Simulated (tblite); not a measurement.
# Frequency calculation of C3H6O3P2Ru

The run: frequency calculation of C3H6O3P2Ru (Ru(PH3)2(CO)3). Method and program: GFN1-xTB, R-SCC (tblite 0.8.0).

The geometry was optimised with GFN1-xTB.

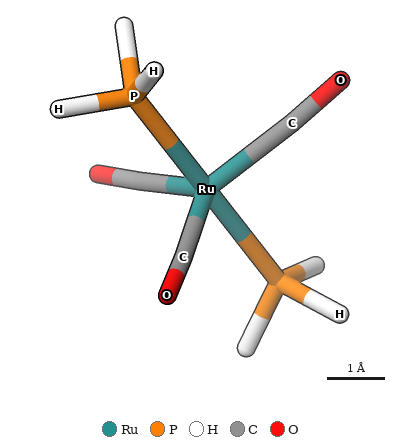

*The structure as given in the input (stick view, seen at an oblique angle). Sticks mark near contacts.*

## Summary

```tsv
quantity	value
outcome	converged
total energy	−32.284915 hartree
basis functions	63
largest force	0.002 eV/Å
HOMO	−10.67 eV
LUMO	−7.61 eV
zero-point energy	0.077755 hartree
dipole moment	0.25 D
wavenumbers, lowest and highest	11i and 2433 cm⁻¹
hardware	1 thread of Intel Xeon @ 2.50GHz (Skylake/Cascade Lake), 189 GiB of memory available, shared host
wall time	5.4 s
peak memory	0.069 GiB
```

Settings chosen away from the usual ones: displacement. These settings are looser than, or depart from, a standard set-up, so the numbers are not reference values for this system.

## Input (job.py)
```python
import json
import numpy as np
from tblite.interface import Calculator
from ase.data import atomic_masses

symbols = ["Ru", "P", "H", "H", "H", "P", "H", "H", "H", "C", "O", "C", "O", "C", "O"]
numbers = np.array([44, 15, 1, 1, 1, 15, 1, 1, 1, 6, 8, 6, 8, 6, 8])
positions = np.array([
    [-0.000576, 0.000435, -0.036061],
    [0.003375, -0.002544, 2.309542],
    [0.571029, 1.035570, 3.008972],
    [0.622626, -1.013400, 3.005148],
    [-1.177838, -0.033880, 3.011558],
    [-0.004924, 0.000752, -2.381191],
    [0.545368, -1.044367, -3.084767],
    [0.622902, 1.001306, -3.084613],
    [-1.187284, 0.045506, -3.081351],
    [1.916983, -0.020356, 0.010962],
    [3.059673, -0.032668, 0.121248],
    [-0.937260, 1.673583, 0.004437],
    [-1.495303, 2.673077, 0.091780],
    [-0.977482, -1.649423, 0.005564],
    [-1.561270, -2.633611, 0.098772],
]) / 0.5291772

calculator = Calculator("GFN1-xTB", numbers, positions, charge=0, uhf=0)
calculator.set("verbosity", 0)
calculator.set("accuracy", 0.01)
sp = calculator.singlepoint()
h = 0.02  # bohr
n = positions.size
H, D = np.zeros((n, n)), np.zeros((n, 3))
for a in range(n):
    g, d = [], []
    for sign in (1, -1):
        x = positions.ravel().copy()
        x[a] += sign * h
        calculator.update(x.reshape(-1, 3))
        y = calculator.singlepoint()
        g.append(y.get('gradient').ravel())
        d.append(y.get('dipole'))
    H[a], D[a] = (g[0] - g[1]) / (2 * h), (d[0] - d[1]) / (2 * h)
mass = np.repeat(atomic_masses[numbers], 3)
H = (H + H.T) / 2 / np.sqrt(np.outer(mass, mass))
# project out translations and rotations
com = positions - atomic_masses[numbers] @ positions / atomic_masses[numbers].sum()
T = [np.tile(v, len(numbers)) for v in np.eye(3)] + [np.cross(com, v).ravel() for v in np.eye(3)]
U, sv, _ = np.linalg.svd((np.array(T) * np.sqrt(mass)).T)
Q = U[:, (sv > 1e-3 * sv.max()).sum():]
w, V = np.linalg.eigh(Q.T @ H @ Q)
freq = np.sign(w) * np.sqrt(np.abs(w)) * 5140.487
inten = (((Q @ V).T / np.sqrt(mass)) @ D) ** 2
inten = inten.sum(axis=1) * 974.88
print(f"E = {sp.get('energy'):.8f} Eh, max gradient {np.abs(sp.get('gradient')).max():.2e} Eh/bohr")
print("mode   frequency/cm^-1   IR/(km/mol)")
for i, (v, s) in enumerate(zip(freq, inten), 1):
    print(f"{i:4d} {v:14.2f} {s:14.3f}")
zpe = freq[freq > 0].sum() / 2 / 219474.63
print(f"imaginary modes: {(freq < -10).sum()}, zero-point energy {zpe:.6f} Eh = {zpe * 27.211386:.4f} eV")
out = {k: np.asarray(sp.get(k)).tolist() for k in ("energy", "gradient", "charges", "dipole", "orbital-energies", "orbital-occupations")}
out.update(symbols=symbols, positions=(positions * 0.529177210903).tolist(), frequencies=freq.tolist(), intensities=inten.tolist(), zpe=zpe)
json.dump(out, open("results.json", "w"))
```

Launch command:
```bash
python job.py
```

## Log
```
E = -32.28491531 Eh, max gradient 2.58e-05 Eh/bohr
mode   frequency/cm^-1   IR/(km/mol)
   1         -10.63          3.291
   2          21.56          0.370
   3          26.08          0.010
   4          27.12          0.007
   5          34.57          2.024
   6          35.17          1.954
   7          65.16          0.001
   8          92.95          4.590
   9          93.25          4.727
  10         241.69          0.004
  11         294.11          0.004
  12         326.98         38.796
  13         328.61         29.626
  14         336.61          2.408
  15         356.80        237.839
  16         357.48        238.144
  17         434.81          1.463
  18         489.84          0.814
  19         490.26          0.787
  20         504.80         28.437
  21         505.06         29.084
  22         513.38         59.255
  23         513.87         58.354
  24         523.10        234.369
  25        1088.74        752.582
  26        1107.17         17.976
  27        1164.13         16.852
  28        1164.28         16.850
  29        1167.42         19.095
  30        1167.79         19.001
  31        2036.95       2683.622
  32        2037.20       2671.773
  33        2080.75          9.055
  34        2387.64        599.956
  35        2389.94         85.353
  36        2429.83        277.020
  37        2429.91        276.375
  38        2432.64        328.664
  39        2432.93        326.156
imaginary modes: 1, zero-point energy 0.077755 Eh = 2.1158 eV
```

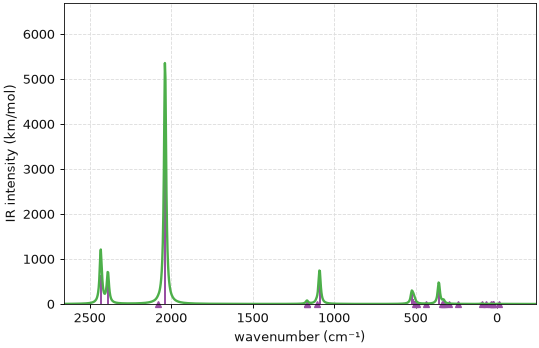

*Harmonic infrared spectrum, unscaled: sticks (degenerate modes added up, dark ones marked on the axis) with a Lorentzian envelope of 16 cm⁻¹ full width, scaled to the tallest stick; imaginary modes are drawn at negative wavenumbers.*

39 modes from 11i to 2433 cm⁻¹, 1 imaginary beyond 8i (11i cm⁻¹): not a clean minimum; so soft a mode can be a shallow saddle, an incomplete relaxation or noise of the force constants. The strongest line is at 2037 cm⁻¹ (5355 km/mol).

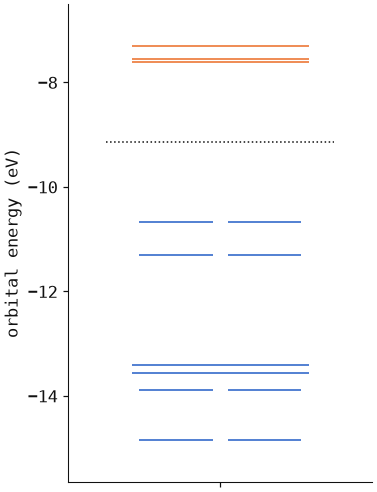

*Orbital energies near the frontier; the dotted line parts filled from empty levels, and levels within 0.02 eV of each other stand side by side.*

Highest filled −10.67 eV, lowest empty −7.61 eV, 3.06 eV apart.
